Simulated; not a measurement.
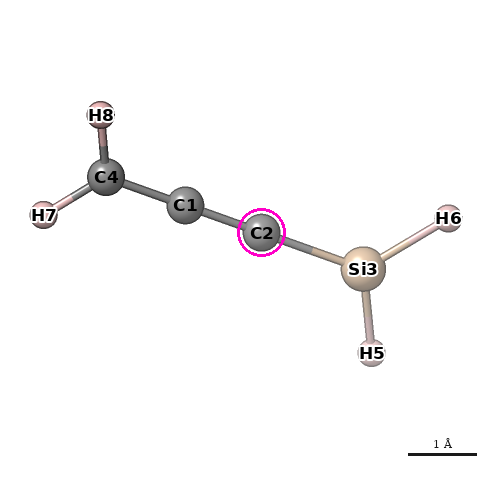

Orthographic view. Depth is shown by fading: the farther an atom, the more it takes the colour of the background. The geometry was computed by an optimisation with PBE-D4/def2-SVP. No frequency run is at hand to confirm it as a minimum.

Which atoms are bonded to the circled atom?

The circled atom is C2; it is bonded to C1, Si3.

What is the shortest path along bonds from the circled atom to H8?

C2–C1–C4–H8, 3 bonds; through space the two are 3.32 Å apart.

Which atom is nearest the viewer?

H8, 1.4 Å in front of the mean position.

Which atom is farthest from the viewer?

H5, 1.6 Å behind the mean position.

Run time: the run behind this (8 atoms in its input) took 12 s on 2 threads of Arm Neoverse V2. The host was shared, so the time is rough. The program was a development build.
